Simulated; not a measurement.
# BH− (doublet): trial inputs and their diagnosis at distance B1–H2 = 1.720 Å

2 inputs are run for BH− (doublet) as typed; the log has to tell whether the result can be used and what must change.

The runs use an electronic-structure code, Gaussian basis; the settings change from run to run.

17 further runs of the same task are left out: 14 that didn't finish, 3 set aside as unsound or not needed.

**1. The geometry**

The geometry derives from a PBE0/def2-TZVPD stationary point (not a proven minimum). One bond is set to the value named and the two fragments are kept rigid.

2 atoms, charge -1, spin multiplicity 2.

Atoms are counted from 1 here; the program's logs count them from 0.

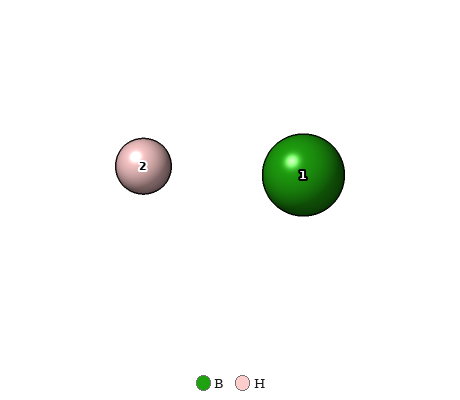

The structure; boron green, hydrogen pink; atoms are numbered from 1 in the order of the file.

**2. Attempt 1**

File in.yaml:

```yaml
crystal:
  periodic: [false, false, false]
  atoms:
    - {symbol: B, position_ang: [0.000000, 0.000000, 0.000000]}
    - {symbol: H, position_ang: [0.000000, 0.000000, 1.720000]}
basis:
  gaussian: {orbitals: aug-cc-pVDZ}
total_charge: -1
magnetization: {spin_polarized: false, initial_magnetization: 1}
correlation: {method: sc_nevpt2, electrons: outside_noble_gas}
output: {forces: true}
```

Started as:

```
dft run in.yaml --threads 1 --pin off --events-out ev --progress --plain --max-ram 2393MiB
```

Log:

```text
Error: this correlation method needs an active space: name one as the reference
```

Wall time 0.03 s (1 thread of Arm Neoverse V2, shared host).

What is wrong: The run was refused. This method needs an active space and has none. Cure: add an active_space block.

**3. Attempt 2**

File in.yaml:

```yaml
crystal:
  periodic: [false, false, false]
  atoms:
    - {symbol: B, position_ang: [0.000000, 0.000000, 0.000000]}
    - {symbol: H, position_ang: [0.000000, 0.000000, 1.720000]}
basis:
  gaussian: {orbitals: "6-31G*"}
total_charge: -1
magnetization: {spin_polarized: false, initial_magnetization: 1}
correlation: {method: qcisd_t, electrons: all}
```

The command is unchanged.

Log:

```text
Error: YAML parse error: error: line 10 column 23: unknown variant `qcisd_t`, expected one of mp2, rpa, ccsd, ccsd_t, bccd, bccd_t, ccsdt, ccsdt_q, ccsdt_q_b, ccsdtq, fci, sc_nevpt2, fic_nevpt4_sd, fic_mrcisd_q, fic_mrcisd_q_relaxed
  --> <input>:10:23
   |
 8 | total_charge: -1
 9 | magnetization: {spin_polarized: false, initial_magnetization: 1}
10 | correlation: {method: qcisd_t, electrons: all}
   |                       ^ unknown variant `qcisd_t`, expected one of mp2, rpa, ccsd, ccsd_t, bccd, bccd_t, ccsdt, ccsdt_q, ccsdt_q_b, ccsdtq, fci, sc_nevpt2, fic_nevpt4_sd, fic_mrcisd_q, fic_mrcisd_q_relaxed
```

Wall time 0.03 s (1 thread of Arm Neoverse V2, shared host).

What is wrong: The run was refused. The method's name isn't one that the program knows. Fix: name one from the list in the message.

**4. How the runs ended**

```tsv
attempt	level	ended	cause	time
1	'sc_nevpt2'/aug-cc-pVDZ	refused	this method needs an active space and has none	0.03 s
2	'qcisd_t'/6-31G*	refused	the method's name isn't one that the program knows	0.03 s
```

2 refused.
